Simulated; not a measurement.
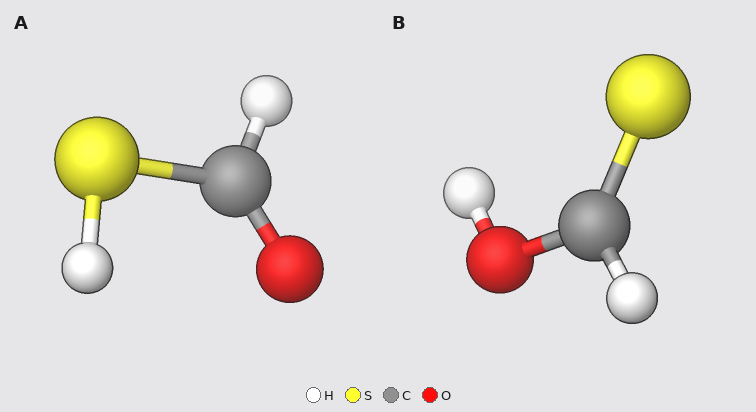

2 stationary structures of one formula. Geometries: PBE0-D4/def2-TZVP. Electronic energies: CCSD(T)/CBS (MP2 limit from def2-TZVPP and def2-QZVPP plus CCSD(T) − MP2), without zero-point energy.

Rank them by energy, lowest first.

A is lowest (Cs, a minimum); B lies 0.028 eV above it (Cs, a minimum).

Give E(B) − E(A) in eV at these levels too: RHF-CCSD(T) (frozen core)/def2-TZVPP; PBE0-D4/def2-TZVP; B97M-V/def2-TZVPP; PBE-D4/def2-TZVPP; B3LYP-D4/def2-TZVPP; SPW92 (LDA)/def2-TZVPP; PBE0-D4/def2-TZVPP; CCSD(T)/CBS (MP2 limit from def2-TZVPP and def2-QZVPP plus CCSD(T) − MP2).

```tsv
level	E(B) − E(A) (eV)
RHF-CCSD(T) (frozen core)/def2-TZVPP	+0.053
PBE0-D4/def2-TZVP	+0.091
B97M-V/def2-TZVPP	+0.100
PBE-D4/def2-TZVPP	+0.098
B3LYP-D4/def2-TZVPP	+0.100
SPW92 (LDA)/def2-TZVPP	−0.016
PBE0-D4/def2-TZVPP	+0.065
CCSD(T)/CBS (MP2 limit from def2-TZVPP and def2-QZVPP plus CCSD(T) − MP2)	+0.028
```

Run times: 14 of the runs behind this (inputs of 5 atoms) took 0.25 to 11 s of wall time each (median 0.45 s), on 2 threads of AMD EPYC 9R45. The hosts were shared, so the times are rough. The program was a development build.
